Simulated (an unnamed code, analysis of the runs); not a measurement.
# Scatterers in a linear Os chain, part 4 of 4

Which defect blocks the current most, and in which spin?

unnamed code; DFT PBE, plane waves, PAW; relaxation of a chain's period (the session's first sound run).

So far, conductance of the junction (G₀): step 5 (transmission, 13 atoms, defect H placed at the side, bridge …) 0.737.

## (8) Transmission, 12 atoms, defect one Os replaced by Rb

This step: DFT PBE, plane waves, PAW; transmission of a junction in a chain (unnamed code).

The transmission is computed for this geometry in the same way.

File input.yaml:

```yaml
crystal:
  lattice:
    - [7.5, 0.0, 0.0]
    - [0.0, 7.5, 0.0]
    - [0.0, 0.0, 28.2861297762]
  atoms:
    - { symbol: Os, position: [0.5, 0.5, 0.0] }
    - { symbol: Os, position: [0.5, 0.5, 0.07930309] }
    - { symbol: Os, position: [0.5, 0.5, 0.158606179] }
    - { symbol: Os, position: [0.5, 0.5, 0.237909269] }
    - { symbol: Os, position: [0.5, 0.5, 0.3158150364] }
    - { symbol: Os, position: [0.5, 0.5, 0.3915981854] }
    - { symbol: Rb, position: [0.5, 0.5, 0.5] }
    - { symbol: Os, position: [0.5, 0.5, 0.6084018146] }
    - { symbol: Os, position: [0.5, 0.5, 0.6841849636] }
    - { symbol: Os, position: [0.5, 0.5, 0.762090731] }
    - { symbol: Os, position: [0.5, 0.5, 0.841393821] }
    - { symbol: Os, position: [0.5, 0.5, 0.92069691] }
kpoints:
  mp_grid: { grid: [1, 1, 5] }
scf:
  occupations: { method: fermi_dirac, width: 0.05 }
hamiltonian:
  xc: pbe
output:
  transmission:
    e_range: [-2, 2]
    de: 0.035
    kmesh: [1, 1]
    reduced_basis: true
    leads: [[11, 0]]
  dos: { projected: true, e_range: [-4, 3] }
  write_potential: true
  write_density: true
  volumetric_format: npy
```

Run with:

```console
dft run input.yaml --threads 4 --pin off --max-ram 8192MiB --backend cpu --events-out ev --progress --plain --runs-dir out
```

Numbers of over 12 decimals in the logs are rounded to 6 here.

The program printed:

```text
[...]
Crystal: 12 atoms, lattice volume = 1591.095 Å³
Basis set: ecut = 420 eV, 31159 PW (Γ)
Bands: 111, of which v1, the nominal top of the filled ones, is band 93 counted from 1 (92 counted from 0)
Symmetry: 16 space group operations
[...]
k-points: 3 of 5
[...]
SCF iter   1: F=—  HF=-128441.904128 eV  |F-HF|=—  |Δ(HF+E_count)|=         —  Δρ=1.41e-2  dr2=4.97e0  ethr=1.77e-3  ⟨swp⟩=7.0  Hψ=1412  notcnv=0
[...]
SCF iter  14: F=-128441.475383 eV  HF=-128441.475383 eV  |F-HF|=5.72e-8  |Δ(HF+E_count)|=   2.67e-8  Δρ=1.61e-6  dr2=8.19e-8  ethr=5.41e-11  ⟨swp⟩=7.3  Hψ=803  notcnv=0
SCF 1 converged in 14 iterations: F = -128441.475383 eV  dr2 = 8.19e-8
[...]
transmission: 36 of 216 steps passed
transmission: 72 of 216 steps passed
[...]
transmission: 216 of 216 steps passed
[...]
SCF converged after 14 iterations
Free energy (F): -128441.475383 eV
[...]
Internal energy: -128441.091522 eV  (E = F + TS)
E sigma→0 (E₀):  -128441.283453 eV
Entropy (-TS):   -0.383861 eV (-31.988 meV/atom)
Fermi energy:    -1.613777 eV
[...]
--- Band table (eV) ---
  k-point 0: bands = [... 89 lower, -1.7309, -1.7039, -1.6992, -1.5712, -1.5712, -1.5605, -1.5155, -1.5111, ... 14 higher]
  k-point 1: bands = [... 89 lower, -1.7053, -1.7002, -1.6268, -1.5897, -1.5897, -1.5291, -1.5142, -1.5101, ... 14 higher]
  k-point 2: bands = [... 89 lower, -1.7076, -1.7020, -1.6188, -1.6188, -1.6053, -1.5122, -1.5085, -1.3341, ... 14 higher]
--- Transmission ---
  basis      : 497 plane waves across, 36 finite elements along
  points     : 1, standing for a mesh of 1 x 1
[...]
filled         : 28.8 meV over the level at which it is neutral
    channels       : 6.000000e0 a spin
[...]
junction   : crystal 0 to crystal 0, 0.42 to 26.47 Å
    transmission   : 3.643522e-1 a spin
[...]
conductance    : 5.0234e13 S/m² at 300 K (5.0240e13 on every other energy)
[...]
resistance     : 1.8697e-2 Ω µm² beyond half of each lead's own
```

Wall time 36 s (4 threads of Intel Xeon Platinum 8488C (Sapphire Rapids), shared host); peak memory 2.6 GiB; 2.2 min of CPU time.

This step gave:

* energy at zero smearing: -128441.2835 eV
* transmission at the energy nearest the Fermi level, one spin: 0.3644
* step of the lead's Hamiltonian: 10.2 meV
* conductance of the junction: 0.3647 G₀

Transmission, one spin against energy, zero at the Fermi level:

```tsv
energy (eV)	transmission, one spin
-2.000	0.141
-1.790	0.162
-1.615	0.183
-1.405	0.209
-1.195	0.234
-0.985	0.257
-0.810	0.276
-0.600	0.301
-0.390	0.326
-0.215	0.344
-0.005	0.364
0.205	0.382
0.415	0.402
0.590	0.423
0.800	0.451
1.010	0.480
1.185	0.496
1.395	0.486
1.605	0.729
1.815	0.980
```

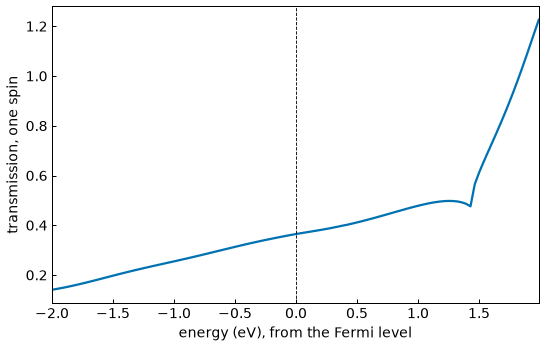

Transmission, one spin against energy.

Table of open channels of the lead, one spin by energy, zero at the Fermi level:

```tsv
energy (eV)	open channels of the lead, one spin
-2.000	4
-1.790	4
-1.615	4
-1.405	6
-1.195	6
-0.985	6
-0.810	6
-0.600	6
-0.390	6
-0.215	6
-0.005	6
0.205	6
0.415	4
0.590	4
0.800	4
1.010	4
1.185	4
1.395	4
1.605	3
1.815	3
```

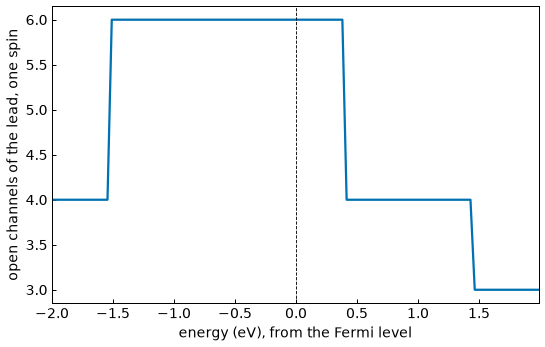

Open channels of the lead, one spin against energy.

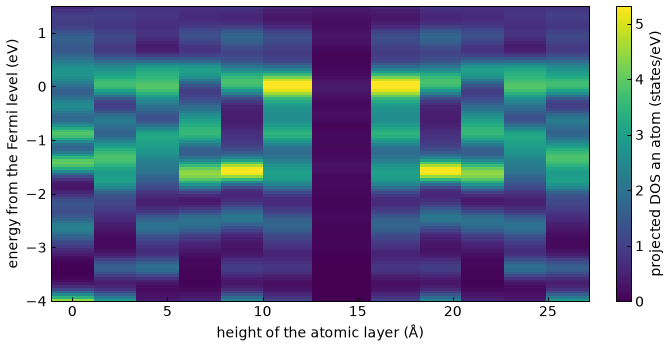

Projected DOS an atom over height of the atomic layer and energy from the Fermi level. Layers: Os Os Os Os Os Os Rb Os Os Os Os Os (hydrogen named only where alone); broadened by a Gaussian of 0.15 eV, since few k-points sample the long cell.

The conductance is 0.365 G₀, with 6 channels a spin open in the lead. The lead's Hamiltonian steps by 10.2 meV, which the program lets pass, though it counts in the error estimate.

## (9) Conductance and thermopower from T(E), 12 atoms

This step: Landauer integrals over the computed T(E), interpolated linearly between its energies (analysis of the runs above).

Numbers from this step:

| Item | Value |
| --- | --- |
| conductance at 300 K, interpolated from T(E) | 0.3647 G₀ |
| thermopower at 300 K | -1.734 μV/K |
| Lorenz number over L0 | 0.9986 |

T(E) held rigid; rough near sharp steps of T(E). Table of conductance at 300 K by shift of the leads' level:

```tsv
shift of the leads' level (eV)	conductance at 300 K (G₀)
-1.6	0.185
-1.4	0.210
-1.2	0.233
-1.0	0.255
-0.8	0.278
-0.6	0.301
-0.4	0.325
-0.2	0.346
0.0	0.365
0.2	0.381
0.4	0.400
0.6	0.424
0.8	0.451
1.0	0.478
1.2	0.496
1.4	0.500
1.6	0.724
```

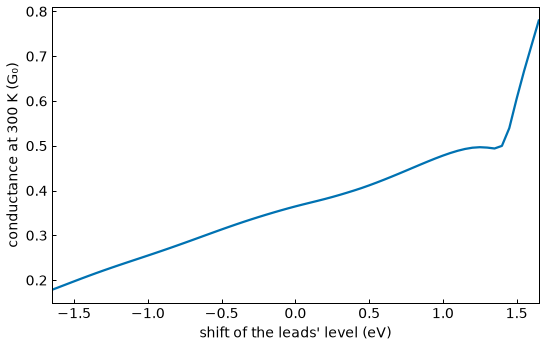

Conductance at 300 K against shift of the leads' level.

T(E) held rigid; rough near sharp steps of T(E). The thermopower at 300 K by shift of the leads' level:

```tsv
shift of the leads' level (eV)	thermopower at 300 K (μV/K)
-1.50	-4.67
-1.25	-3.66
-1.00	-3.16
-0.75	-3.05
-0.50	-2.74
-0.25	-2.21
0.00	-1.73
0.25	-1.73
0.50	-2.13
0.75	-2.29
1.00	-1.84
1.25	-0.0677
1.50	-15.3
```

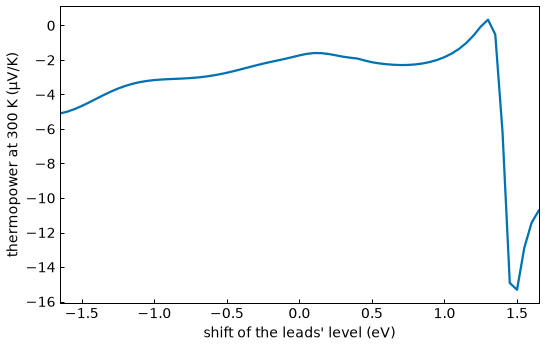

Thermopower at 300 K, plotted against shift of the leads' level.

The two levels move by half the bias each and T(E) is held rigid. Current from the zero-bias T(E) against bias:

```tsv
bias (V)	current from the zero-bias T(E) (μA)
0.000	0
0.100	2.83
0.200	5.65
0.300	8.47
0.400	11.3
0.500	14.1
0.600	16.9
0.700	19.7
0.800	22.5
0.900	25.3
1.000	28.2
1.100	31.0
1.200	33.8
1.300	36.6
1.400	39.4
1.500	42.2
1.600	45.0
1.700	47.9
1.800	50.7
1.900	53.5
2.000	56.4
```

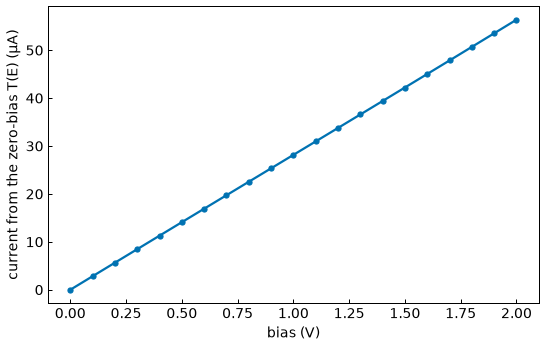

Current from the zero-bias T(E), plotted against bias.

The thermopower is -1.73 μV/K. The Lorenz ratio is 1.00, where the Wiedemann-Franz law gives 1. Moving the level by up to 0.1 eV either way gives -1.9 to -1.6 μV/K.

## (10) Outcome

```
conductance of the perfect wire                : 6.00 G₀
conductance, H placed at the side, bridge site : 0.737 G₀
thermopower, H placed at the side, bridge site : -2.87 μV/K
conductance, one Os replaced by Rb             : 0.365 G₀
thermopower, one Os replaced by Rb             : -1.73 μV/K
```

What this shows: The lowest conductance comes with one Os replaced by Rb (0.365 G₀) and the highest with H placed at the side, bridge site (0.737 G₀). With H placed at the side, bridge site, 12 % of the conductance of that run's own lead (6.00 G₀) is left, so it blocks most of the current. With one Os replaced by Rb, 6 % of the conductance of that run's own lead (6.00 G₀) is left, so it blocks most of the current. Transport is coherent and elastic here: the atoms are frozen, so scattering by vibrations plays no part. With H placed at the side, bridge site several atoms of the wire itself moved far in the relaxation, so the changed stretch between the held leads may scatter as well as the defect. Adsorbates are named by the site where they were placed; the distances after each relaxation show where they ended. The free region is short: held atoms still bear up to 1.5 eV/Å after a relaxation, and in that cell it isn't centred on the defect. Spin-orbit coupling is left out, which matters for the bands of heavy atoms. In 1 run the program finds the step of the lead's Hamiltonian too large, so longer leads may change the transmission. A junction with open d shells ran without spin, and none was tried there; atoms at the junction may want a moment. A cell with an odd number of electrons ran without spin; a level of the scatterer near the Fermi level could split if spin were allowed. The lead's cell of one atom keeps the chain straight and evenly spaced; a zigzag or dimerised form may lie lower.

[Logs are printed without paths, hosts, clocks, repeated set-up lines and the standing remarks that a program may print on its own settings, such as how far it seeks lower states.]

[Hosts, paths, dates, database ids (printed as entryN), source tags and the programs' standing remarks are cut or masked in the printed files.]
